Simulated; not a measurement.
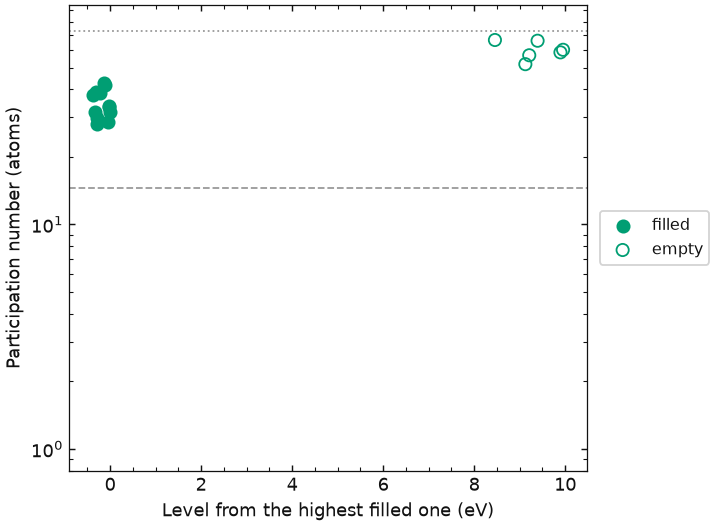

Levels near the gap of a 73-atom cell against the number of atoms over which each spreads (dotted: all atoms; dashed: a fifth of them). Host SiO₂ with interstitial Li. System: Si₂₄O₄₈Li (defect cell), 73 atoms in the cell, cell charge +1 e. Computed with an electronic-structure code: DFT, HSE06, PAW, plane waves, one k point, (0.25, 0.25, 0.25), 420 eV cutoff, Fermi-Dirac smearing of 0.01 eV.

No level is localised: every one shown spreads over more than a fifth of the cell's atoms. The lowest empty level lies 8.46 eV above the highest filled one.

One k point in a finite cell, so levels carry errors of tenths of an eV.

Cost: a run of the HSE06 single point behind this (73 atoms in its input) took 3.9 min (wall time) on 7 threads of Arm Neoverse V2. The host was shared with other jobs. The program was a development build.
